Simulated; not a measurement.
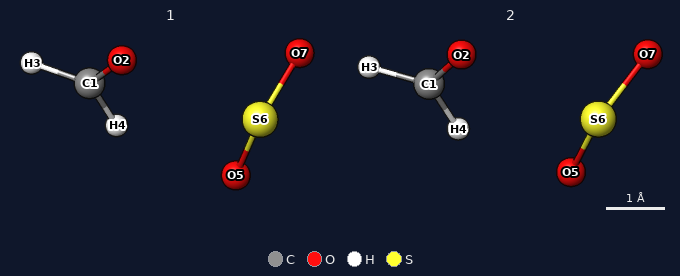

Two geometries of CH₂O₃S, drawn at one scale. One is the start of a relaxation, the other its converged end. The picture is a ball-and-stick view, seen at a tilt.

Theory: RKS PBE0-D4/def2-TZVP. (force threshold 0.005 eV/Å; at most 200 steps)

**Which one is relaxed?**

Structure 1 is the relaxed one. After 9 geometry steps the energy has fallen by 4.76 kcal/mol. Largest force component: 2.9 eV/Å at the start, 0.0045 eV/Å at the end. O7 moves most after the best rigid fit: 0.16 Å. Largest moves by element: O 0.16 Å, H 0.08 Å, S 0.03 Å, C 0.02 Å. Some distances before and after: O5–S6 1.495 → 1.439 Å, S6–O7 1.485 → 1.433 Å, C1–H4 1.128 → 1.106 Å, C1–H3 1.125 → 1.104 Å.

Cost: the PBE0-D4/def2-TZVP relaxation behind this (7 atoms in its input) took 22 s of wall time on 4 threads of Arm Neoverse V1. The host was shared, and the program was a development build.
